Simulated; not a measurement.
# BSiH6ClO: molecular dynamics (part 1 of 5)

System: BSiH6ClO.
Method: RKS revPBE/6-31G*.

It belongs to a series of runs on one base structure; here: dynamics from the highest image of the converged band. Figures and captions count atoms from 1; the log counts them from 0 in places.

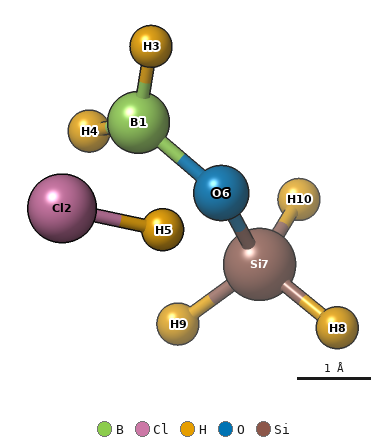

**Figure 1.** The structure as given in the input (ball-and-stick view, seen at a tilt; atoms are numbered from 1 in the order of the input).

Input file:
```yaml
crystal:
  periodic: [false, false, false]
  atoms:
    - { symbol: B, position_ang: [-1.328876, 0.320883, -0.205216] }
    - { symbol: Cl, position_ang: [-1.774856, -1.866669, -0.348985] }
    - { symbol: H, position_ang: [-2.27238, 0.728015, 0.414838] }
    - { symbol: H, position_ang: [-1.086135, 0.660395, -1.336112] }
    - { symbol: H, position_ang: [-0.633433, -1.279558, 0.441736] }
    - { symbol: O, position_ang: [-0.141012, -0.061705, 0.649286] }
    - { symbol: Si, position_ang: [1.476758, 0.300684, 0.17724] }
    - { symbol: H, position_ang: [2.351755, -0.307248, 1.225349] }
    - { symbol: H, position_ang: [1.779881, -0.282858, -1.168754] }
    - { symbol: H, position_ang: [1.628398, 1.788062, 0.150615] }
basis:
  gaussian: { orbitals: "6-31G*" }
hamiltonian:
  xc: revpbe
md:
  timestep: 0.5
  n_steps: 200
  ensemble: nve
  temperature: 300.0
  initial_velocities: maxwell_boltzmann
  seed: 10220
```

Run on 2 threads of Intel Xeon (Sapphire Rapids), 16 GiB of memory available, shared host.

Launched with:
```bash
dft run input.yaml --threads 2 --pin off --max-ram 3072MiB --backend cpu --events-out ev --progress --plain --runs-dir out
```

The program's output:
```
Engine: dft, x86_64-unknown-linux-gnu
Functional definition: revPBE
  parameter kappa = 1.245
  parameter beta = 0.06672455060314922
  exchange = pbe_x(kappa = kappa, mu = beta*pi^2/3)
  correlation = pbe_c(beta = beta)
985 factors; their error is unknown
mean field evaluation 1: about -23212.3778 eV, gradient 4.4e1 eV
mean field evaluation 2: about -23196.6649 eV, gradient 1.0e2 eV
mean field evaluation 4: about -23216.0171 eV, gradient 4.1e0 eV
mean field evaluation 8: about -23215.9981 eV, gradient 1.5e-1 eV
mean field -23215.99818222 eV, -853.1721968276 hartree, gradient 5.5e-5 eV, S^2 0.000000; 0 other end points of the search recorded, 0 dependent functions left out
the calculation of the forces begins
reference -23215.99822600 eV, -853.1721984366 hartree; 25, 25 occupied and 55, 55 virtual orbitals, 985 factors
md step     0: t =     0.00 fs  T =   300.0 K  F+E_penalty+E_count = -23215.99818222 eV  E_kin = 0.310224 eV  conserved = -23215.68795822 eV  (25 SCF iters)
these checks for a lower state are left out or cut short: starts, cluster_reference, orbital_swaps, neighbouring_geometries, increment
985 factors; their error is unknown
mean field evaluation 16: about -23216.0576 eV, gradient 7.0e-1 eV
mean field -23215.99264716 eV, -853.1719934182 hartree, gradient 1.8e-5 eV, S^2 0.000000; 0 other end points of the search recorded, 0 dependent functions left out
the calculation of the forces begins
reference -23215.99269094 eV, -853.1719950270 hartree; 25, 25 occupied and 55, 55 virtual orbitals, 985 factors
md step     1: t =     0.50 fs  T =   294.7 K  F+E_penalty+E_count = -23215.99264716 eV  E_kin = 0.304757 eV  conserved = -23215.68789062 eV  (28 SCF iters)
[... from here on the SCF iterations and repeated set-up lines of each step are left out, up to the last step ...]
md step     2: t =     1.00 fs  T =   279.8 K  F+E_penalty+E_count = -23215.97703217 eV  E_kin = 0.289319 eV  conserved = -23215.68771361 eV  (28 SCF iters)
md step     3: t =     1.50 fs  T =   257.9 K  F+E_penalty+E_count = -23215.95410484 eV  E_kin = 0.266644 eV  conserved = -23215.68746125 eV  (28 SCF iters)
md step     4: t =     2.00 fs  T =   232.7 K  F+E_penalty+E_count = -23215.92781189 eV  E_kin = 0.240626 eV  conserved = -23215.68718581 eV  (28 SCF iters)
md step     5: t =     2.50 fs  T =   208.4 K  F+E_penalty+E_count = -23215.90246156 eV  E_kin = 0.215516 eV  conserved = -23215.68694573 eV  (29 SCF iters)
md step     6: t =     3.00 fs  T =   188.6 K  F+E_penalty+E_count = -23215.88180950 eV  E_kin = 0.195018 eV  conserved = -23215.68679131 eV  (28 SCF iters)
md step     7: t =     3.50 fs  T =   175.5 K  F+E_penalty+E_count = -23215.86827109 eV  E_kin = 0.181519 eV  conserved = -23215.68675248 eV  (28 SCF iters)
md step     8: t =     4.00 fs  T =   169.8 K  F+E_penalty+E_count = -23215.86246614 eV  E_kin = 0.175638 eV  conserved = -23215.68682818 eV  (28 SCF iters)
md step     9: t =     4.50 fs  T =   170.4 K  F+E_penalty+E_count = -23215.86322350 eV  E_kin = 0.176233 eV  conserved = -23215.68699010 eV  (28 SCF iters)
md step    10: t =     5.00 fs  T =   174.9 K  F+E_penalty+E_count = -23215.86801255 eV  E_kin = 0.180820 eV  conserved = -23215.68719254 eV  (28 SCF iters)
md step    11: t =     5.50 fs  T =   180.1 K  F+E_penalty+E_count = -23215.87365113 eV  E_kin = 0.186265 eV  conserved = -23215.68738572 eV  (28 SCF iters)
md step    12: t =     6.00 fs  T =   183.3 K  F+E_penalty+E_count = -23215.87708322 eV  E_kin = 0.189555 eV  conserved = -23215.68752814 eV  (28 SCF iters)
md step    13: t =     6.50 fs  T =   182.2 K  F+E_penalty+E_count = -23215.87604263 eV  E_kin = 0.188450 eV  conserved = -23215.68759238 eV  (29 SCF iters)
md step    14: t =     7.00 fs  T =   175.9 K  F+E_penalty+E_count = -23215.86949426 eV  E_kin = 0.181926 eV  conserved = -23215.68756784 eV  (29 SCF iters)
md step    15: t =     7.50 fs  T =   164.7 K  F+E_penalty+E_count = -23215.85780832 eV  E_kin = 0.170347 eV  conserved = -23215.68746091 eV  (29 SCF iters)
md step    16: t =     8.00 fs  T =   150.3 K  F+E_penalty+E_count = -23215.84266448 eV  E_kin = 0.155372 eV  conserved = -23215.68729259 eV  (29 SCF iters)
md step    17: t =     8.50 fs  T =   135.0 K  F+E_penalty+E_count = -23215.82671322 eV  E_kin = 0.139616 eV  conserved = -23215.68709683 eV  (26 SCF iters)
md step    18: t =     9.00 fs  T =   122.0 K  F+E_penalty+E_count = -23215.81304156 eV  E_kin = 0.126128 eV  conserved = -23215.68691327 eV  (29 SCF iters)
md step    19: t =     9.50 fs  T =   113.9 K  F+E_penalty+E_count = -23215.80454631 eV  E_kin = 0.117768 eV  conserved = -23215.68677877 eV  (29 SCF iters)
md step    20: t =    10.00 fs  T =   112.8 K  F+E_penalty+E_count = -23215.80335489 eV  E_kin = 0.116638 eV  conserved = -23215.68671722 eV  (29 SCF iters)
md step    21: t =    10.50 fs  T =   119.6 K  F+E_penalty+E_count = -23215.81044570 eV  E_kin = 0.123711 eV  conserved = -23215.68673457 eV  (29 SCF iters)
md step    22: t =    11.00 fs  T =   134.2 K  F+E_penalty+E_count = -23215.82555873 eV  E_kin = 0.138742 eV  conserved = -23215.68681719 eV  (28 SCF iters)
md step    23: t =    11.50 fs  T =   155.2 K  F+E_penalty+E_count = -23215.84740025 eV  E_kin = 0.160461 eV  conserved = -23215.68693938 eV  (28 SCF iters)
md step    24: t =    12.00 fs  T =   180.8 K  F+E_penalty+E_count = -23215.87404342 eV  E_kin = 0.186971 eV  conserved = -23215.68707200 eV  (28 SCF iters)
md step    25: t =    12.50 fs  T =   209.1 K  F+E_penalty+E_count = -23215.90338954 eV  E_kin = 0.216199 eV  conserved = -23215.68719087 eV  (28 SCF iters)
md step    26: t =    13.00 fs  T =   238.2 K  F+E_penalty+E_count = -23215.93356138 eV  E_kin = 0.246281 eV  conserved = -23215.68728048 eV  (29 SCF iters)
md step    27: t =    13.50 fs  T =   266.7 K  F+E_penalty+E_count = -23215.96315099 eV  E_kin = 0.275813 eV  conserved = -23215.68733818 eV  (28 SCF iters)
md step    28: t =    14.00 fs  T =   293.9 K  F+E_penalty+E_count = -23215.99128236 eV  E_kin = 0.303910 eV  conserved = -23215.68737212 eV  (28 SCF iters)
md step    29: t =    14.50 fs  T =   319.2 K  F+E_penalty+E_count = -23216.01750581 eV  E_kin = 0.330109 eV  conserved = -23215.68739719 eV  (29 SCF iters)
md step    30: t =    15.00 fs  T =   342.5 K  F+E_penalty+E_count = -23216.04157970 eV  E_kin = 0.354148 eV  conserved = -23215.68743146 eV  (29 SCF iters)
md step    31: t =    15.50 fs  T =   363.3 K  F+E_penalty+E_count = -23216.06321659 eV  E_kin = 0.375729 eV  conserved = -23215.68748754 eV  (28 SCF iters)
md step    32: t =    16.00 fs  T =   381.3 K  F+E_penalty+E_count = -23216.08189843 eV  E_kin = 0.394331 eV  conserved = -23215.68756766 eV  (29 SCF iters)
md step    33: t =    16.50 fs  T =   395.7 K  F+E_penalty+E_count = -23216.09685027 eV  E_kin = 0.409192 eV  conserved = -23215.68765852 eV  (28 SCF iters)
md step    34: t =    17.00 fs  T =   405.7 K  F+E_penalty+E_count = -23216.10725262 eV  E_kin = 0.419528 eV  conserved = -23215.68772460 eV  (29 SCF iters)
md step    35: t =    17.50 fs  T =   411.0 K  F+E_penalty+E_count = -23216.11274937 eV  E_kin = 0.425035 eV  conserved = -23215.68771474 eV  (28 SCF iters)
md step    36: t =    18.00 fs  T =   412.5 K  F+E_penalty+E_count = -23216.11415674 eV  E_kin = 0.426572 eV  conserved = -23215.68758488 eV  (26 SCF iters)
md step    37: t =    18.50 fs  T =   412.6 K  F+E_penalty+E_count = -23216.11400406 eV  E_kin = 0.426658 eV  conserved = -23215.68734656 eV  (29 SCF iters)
md step    38: t =    19.00 fs  T =   415.0 K  F+E_penalty+E_count = -23216.11623171 eV  E_kin = 0.429126 eV  conserved = -23215.68710546 eV  (29 SCF iters)
md step    39: t =    19.50 fs  T =   423.1 K  F+E_penalty+E_count = -23216.12456802 eV  E_kin = 0.437541 eV  conserved = -23215.68702685 eV  (29 SCF iters)
md step    40: t =    20.00 fs  T =   438.0 K  F+E_penalty+E_count = -23216.14015361 eV  E_kin = 0.452940 eV  conserved = -23215.68721384 eV  (29 SCF iters)
md step    41: t =    20.50 fs  T =   457.0 K  F+E_penalty+E_count = -23216.16013830 eV  E_kin = 0.472537 eV  conserved = -23215.68760161 eV  (28 SCF iters)
md step    42: t =    21.00 fs  T =   474.5 K  F+E_penalty+E_count = -23216.17867385 eV  E_kin = 0.490679 eV  conserved = -23215.68799474 eV  (29 SCF iters)
md step    43: t =    21.50 fs  T =   485.0 K  F+E_penalty+E_count = -23216.18977944 eV  E_kin = 0.501569 eV  conserved = -23215.68821074 eV  (28 SCF iters)
md step    44: t =    22.00 fs  T =   485.3 K  F+E_penalty+E_count = -23216.19006246 eV  E_kin = 0.501876 eV  conserved = -23215.68818626 eV  (28 SCF iters)
md step    45: t =    22.50 fs  T =   475.6 K  F+E_penalty+E_count = -23216.17974941 eV  E_kin = 0.491777 eV  conserved = -23215.68797258 eV  (29 SCF iters)
md step    46: t =    23.00 fs  T =   458.7 K  F+E_penalty+E_count = -23216.16201946 eV  E_kin = 0.474353 eV  conserved = -23215.68766628 eV  (28 SCF iters)
md step    47: t =    23.50 fs  T =   439.3 K  F+E_penalty+E_count = -23216.14158281 eV  E_kin = 0.454231 eV  conserved = -23215.68735226 eV  (28 SCF iters)
md step    48: t =    24.00 fs  T =   421.9 K  F+E_penalty+E_count = -23216.12335846 eV  E_kin = 0.436274 eV  conserved = -23215.68708476 eV  (28 SCF iters)
md step    49: t =    24.50 fs  T =   410.7 K  F+E_penalty+E_count = -23216.11158235 eV  E_kin = 0.424688 eV  conserved = -23215.68689410 eV  (28 SCF iters)
md step    50: t =    25.00 fs  T =   408.5 K  F+E_penalty+E_count = -23216.10927200 eV  E_kin = 0.422469 eV  conserved = -23215.68680305 eV  (28 SCF iters)
md step    51: t =    25.50 fs  T =   416.8 K  F+E_penalty+E_count = -23216.11784180 eV  E_kin = 0.431008 eV  conserved = -23215.68683413 eV  (29 SCF iters)
md step    52: t =    26.00 fs  T =   434.9 K  F+E_penalty+E_count = -23216.13676632 eV  E_kin = 0.449762 eV  conserved = -23215.68700482 eV  (29 SCF iters)
md step    53: t =    26.50 fs  T =   460.4 K  F+E_penalty+E_count = -23216.16338613 eV  E_kin = 0.476081 eV  conserved = -23215.68730490 eV  (28 SCF iters)
md step    54: t =    27.00 fs  T =   488.9 K  F+E_penalty+E_count = -23216.19317969 eV  E_kin = 0.505514 eV  conserved = -23215.68766544 eV  (28 SCF iters)
md step    55: t =    27.50 fs  T =   515.4 K  F+E_penalty+E_count = -23216.22093059 eV  E_kin = 0.532988 eV  conserved = -23215.68794288 eV  (27 SCF iters)
md step    56: t =    28.00 fs  T =   536.7 K  F+E_penalty+E_count = -23216.24295624 eV  E_kin = 0.554997 eV  conserved = -23215.68795906 eV  (29 SCF iters)
md step    57: t =    28.50 fs  T =   553.2 K  F+E_penalty+E_count = -23216.25967277 eV  E_kin = 0.572038 eV  conserved = -23215.68763464 eV  (28 SCF iters)
md step    58: t =    29.00 fs  T =   569.9 K  F+E_penalty+E_count = -23216.27649036 eV  E_kin = 0.589344 eV  conserved = -23215.68714653 eV  (29 SCF iters)
md step    59: t =    29.50 fs  T =   593.8 K  F+E_penalty+E_count = -23216.30092279 eV  E_kin = 0.614025 eV  conserved = -23215.68689800 eV  (29 SCF iters)
md step    60: t =    30.00 fs  T =   628.0 K  F+E_penalty+E_count = -23216.33663817 eV  E_kin = 0.649450 eV  conserved = -23215.68718827 eV  (29 SCF iters)
md step    61: t =    30.50 fs  T =   668.6 K  F+E_penalty+E_count = -23216.37922529 eV  E_kin = 0.691336 eV  conserved = -23215.68788973 eV  (28 SCF iters)
md step    62: t =    31.00 fs  T =   705.5 K  F+E_penalty+E_count = -23216.41808551 eV  E_kin = 0.729530 eV  conserved = -23215.68855508 eV  (28 SCF iters)
md step    63: t =    31.50 fs  T =   729.3 K  F+E_penalty+E_count = -23216.44297453 eV  E_kin = 0.754160 eV  conserved = -23215.68881492 eV  (28 SCF iters)
md step    64: t =    32.00 fs  T =   735.9 K  F+E_penalty+E_count = -23216.44958565 eV  E_kin = 0.760974 eV  conserved = -23215.68861129 eV  (28 SCF iters)
md step    65: t =    32.50 fs  T =   727.8 K  F+E_penalty+E_count = -23216.44068695 eV  E_kin = 0.752566 eV  conserved = -23215.68812059 eV  (28 SCF iters)
md step    66: t =    33.00 fs  T =   711.8 K  F+E_penalty+E_count = -23216.42366135 eV  E_kin = 0.736089 eV  conserved = -23215.68757270 eV  (29 SCF iters)
md step    67: t =    33.50 fs  T =   696.2 K  F+E_penalty+E_count = -23216.40702397 eV  E_kin = 0.719885 eV  conserved = -23215.68713866 eV  (29 SCF iters)
md step    68: t =    34.00 fs  T =   687.4 K  F+E_penalty+E_count = -23216.39768426 eV  E_kin = 0.710778 eV  conserved = -23215.68690625 eV  (29 SCF iters)
md step    69: t =    34.50 fs  T =   689.1 K  F+E_penalty+E_count = -23216.39943658 eV  E_kin = 0.712535 eV  conserved = -23215.68690121 eV  (28 SCF iters)
md step    70: t =    35.00 fs  T =   701.4 K  F+E_penalty+E_count = -23216.41244397 eV  E_kin = 0.725329 eV  conserved = -23215.68711471 eV  (29 SCF iters)
md step    71: t =    35.50 fs  T =   721.2 K  F+E_penalty+E_count = -23216.43333431 eV  E_kin = 0.745817 eV  conserved = -23215.68751771 eV  (29 SCF iters)
md step    72: t =    36.00 fs  T =   742.3 K  F+E_penalty+E_count = -23216.45569178 eV  E_kin = 0.767634 eV  conserved = -23215.68805790 eV  (29 SCF iters)
md step    73: t =    36.50 fs  T =   756.6 K  F+E_penalty+E_count = -23216.47099531 eV  E_kin = 0.782359 eV  conserved = -23215.68863676 eV  (28 SCF iters)
md step    74: t =    37.00 fs  T =   755.5 K  F+E_penalty+E_count = -23216.47031230 eV  E_kin = 0.781229 eV  conserved = -23215.68908349 eV  (26 SCF iters)
md step    75: t =    37.50 fs  T =   732.9 K  F+E_penalty+E_count = -23216.44706620 eV  E_kin = 0.757901 eV  conserved = -23215.68916517 eV  (29 SCF iters)
md step    76: t =    38.00 fs  T =   688.4 K  F+E_penalty+E_count = -23216.40058998 eV  E_kin = 0.711899 eV  conserved = -23215.68869136 eV  (29 SCF iters)
md step    77: t =    38.50 fs  T =   629.6 K  F+E_penalty+E_count = -23216.33874040 eV  E_kin = 0.651012 eV  conserved = -23215.68772792 eV  (28 SCF iters)
md step    78: t =    39.00 fs  T =   570.4 K  F+E_penalty+E_count = -23216.27651986 eV  E_kin = 0.589794 eV  conserved = -23215.68672627 eV  (29 SCF iters)
md step    79: t =    39.50 fs  T =   525.0 K  F+E_penalty+E_count = -23216.22918728 eV  E_kin = 0.542913 eV  conserved = -23215.68627457 eV  (27 SCF iters)
md step    80: t =    40.00 fs  T =   500.1 K  F+E_penalty+E_count = -23216.20369018 eV  E_kin = 0.517114 eV  conserved = -23215.68657606 eV  (28 SCF iters)
md step    81: t =    40.50 fs  T =   491.7 K  F+E_penalty+E_count = -23216.19572443 eV  E_kin = 0.508459 eV  conserved = -23215.68726543 eV  (28 SCF iters)
md step    82: t =    41.00 fs  T =   490.4 K  F+E_penalty+E_count = -23216.19491867 eV  E_kin = 0.507109 eV  conserved = -23215.68780985 eV  (27 SCF iters)
md step    83: t =    41.50 fs  T =   488.1 K  F+E_penalty+E_count = -23216.19266713 eV  E_kin = 0.504713 eV  conserved = -23215.68795385 eV  (28 SCF iters)
md step    84: t =    42.00 fs  T =   482.0 K  F+E_penalty+E_count = -23216.18623225 eV  E_kin = 0.498463 eV  conserved = -23215.68776969 eV  (29 SCF iters)
md step    85: t =    42.50 fs  T =   474.4 K  F+E_penalty+E_count = -23216.17801551 eV  E_kin = 0.490558 eV  conserved = -23215.68745763 eV  (27 SCF iters)
md step    86: t =    43.00 fs  T =   469.5 K  F+E_penalty+E_count = -23216.17265458 eV  E_kin = 0.485471 eV  conserved = -23215.68718395 eV  (28 SCF iters)
md step    87: t =    43.50 fs  T =   471.3 K  F+E_penalty+E_count = -23216.17441194 eV  E_kin = 0.487377 eV  conserved = -23215.68703498 eV  (29 SCF iters)
md step    88: t =    44.00 fs  T =   482.2 K  F+E_penalty+E_count = -23216.18569988 eV  E_kin = 0.498663 eV  conserved = -23215.68703645 eV  (29 SCF iters)
md step    89: t =    44.50 fs  T =   502.2 K  F+E_penalty+E_count = -23216.20654927 eV  E_kin = 0.519363 eV  conserved = -23215.68718663 eV  (29 SCF iters)
md step    90: t =    45.00 fs  T =   529.1 K  F+E_penalty+E_count = -23216.23459928 eV  E_kin = 0.547132 eV  conserved = -23215.68746679 eV  (29 SCF iters)
md step    91: t =    45.50 fs  T =   558.6 K  F+E_penalty+E_count = -23216.26541981 eV  E_kin = 0.577586 eV  conserved = -23215.68783397 eV  (28 SCF iters)
md step    92: t =    46.00 fs  T =   585.2 K  F+E_penalty+E_count = -23216.29328746 eV  E_kin = 0.605094 eV  conserved = -23215.68819331 eV  (29 SCF iters)
md step    93: t =    46.50 fs  T =   603.8 K  F+E_penalty+E_count = -23216.31278504 eV  E_kin = 0.624407 eV  conserved = -23215.68837763 eV  (26 SCF iters)
md step    94: t =    47.00 fs  T =   612.4 K  F+E_penalty+E_count = -23216.32142986 eV  E_kin = 0.633243 eV  conserved = -23215.68818732 eV  (28 SCF iters)
md step    95: t =    47.50 fs  T =   614.1 K  F+E_penalty+E_count = -23216.32256547 eV  E_kin = 0.635015 eV  conserved = -23215.68755094 eV  (28 SCF iters)
md step    96: t =    48.00 fs  T =   618.3 K  F+E_penalty+E_count = -23216.32608934 eV  E_kin = 0.639355 eV  conserved = -23215.68673406 eV  (28 SCF iters)
md step    97: t =    48.50 fs  T =   636.2 K  F+E_penalty+E_count = -23216.34419977 eV  E_kin = 0.657891 eV  conserved = -23215.68630899 eV  (28 SCF iters)
md step    98: t =    49.00 fs  T =   673.4 K  F+E_penalty+E_count = -23216.38300332 eV  E_kin = 0.696307 eV  conserved = -23215.68669664 eV  (28 SCF iters)
md step    99: t =    49.50 fs  T =   724.2 K  F+E_penalty+E_count = -23216.43655473 eV  E_kin = 0.748840 eV  conserved = -23215.68771428 eV  (28 SCF iters)
md step   100: t =    50.00 fs  T =   774.4 K  F+E_penalty+E_count = -23216.48949883 eV  E_kin = 0.800764 eV  conserved = -23215.68873461 eV  (28 SCF iters)
md step   101: t =    50.50 fs  T =   809.3 K  F+E_penalty+E_count = -23216.52614534 eV  E_kin = 0.836896 eV  conserved = -23215.68924911 eV  (27 SCF iters)
md step   102: t =    51.00 fs  T =   821.0 K  F+E_penalty+E_count = -23216.53814864 eV  E_kin = 0.848986 eV  conserved = -23215.68916300 eV  (27 SCF iters)
md step   103: t =    51.50 fs  T =   810.0 K  F+E_penalty+E_count = -23216.52631199 eV  E_kin = 0.837638 eV  conserved = -23215.68867376 eV  (27 SCF iters)
md step   104: t =    52.00 fs  T =   783.1 K  F+E_penalty+E_count = -23216.49788007 eV  E_kin = 0.809838 eV  conserved = -23215.68804235 eV  (27 SCF iters)
md step   105: t =    52.50 fs  T =   749.6 K  F+E_penalty+E_count = -23216.46257991 eV  E_kin = 0.775110 eV  conserved = -23215.68746949 eV  (29 SCF iters)
md step   106: t =    53.00 fs  T =   717.9 K  F+E_penalty+E_count = -23216.42939494 eV  E_kin = 0.742318 eV  conserved = -23215.68707656 eV  (29 SCF iters)
md step   107: t =    53.50 fs  T =   694.0 K  F+E_penalty+E_count = -23216.40452786 eV  E_kin = 0.717603 eV  conserved = -23215.68692484 eV  (29 SCF iters)
md step   108: t =    54.00 fs  T =   680.1 K  F+E_penalty+E_count = -23216.39034758 eV  E_kin = 0.703315 eV  conserved = -23215.68703276 eV  (29 SCF iters)
md step   109: t =    54.50 fs  T =   674.7 K  F+E_penalty+E_count = -23216.38509348 eV  E_kin = 0.697716 eV  conserved = -23215.68737702 eV  (29 SCF iters)
md step   110: t =    55.00 fs  T =   672.5 K  F+E_penalty+E_count = -23216.38334112 eV  E_kin = 0.695469 eV  conserved = -23215.68787224 eV  (29 SCF iters)
md step   111: t =    55.50 fs  T =   666.5 K  F+E_penalty+E_count = -23216.37750626 eV  E_kin = 0.689163 eV  conserved = -23215.68834345 eV  (29 SCF iters)
md step   112: t =    56.00 fs  T =   650.0 K  F+E_penalty+E_count = -23216.36071459 eV  E_kin = 0.672182 eV  conserved = -23215.68853294 eV  (26 SCF iters)
md step   113: t =    56.50 fs  T =   621.4 K  F+E_penalty+E_count = -23216.33075519 eV  E_kin = 0.642540 eV  conserved = -23215.68821565 eV  (29 SCF iters)
```

The revPBE/6-31G* dynamics run behind this (10 atoms in its input) needed 3.4 min (wall time) on 2 threads of Intel Xeon Platinum 8488C (Sapphire Rapids). The machine was shared, so the time is rough. The program was a development build.
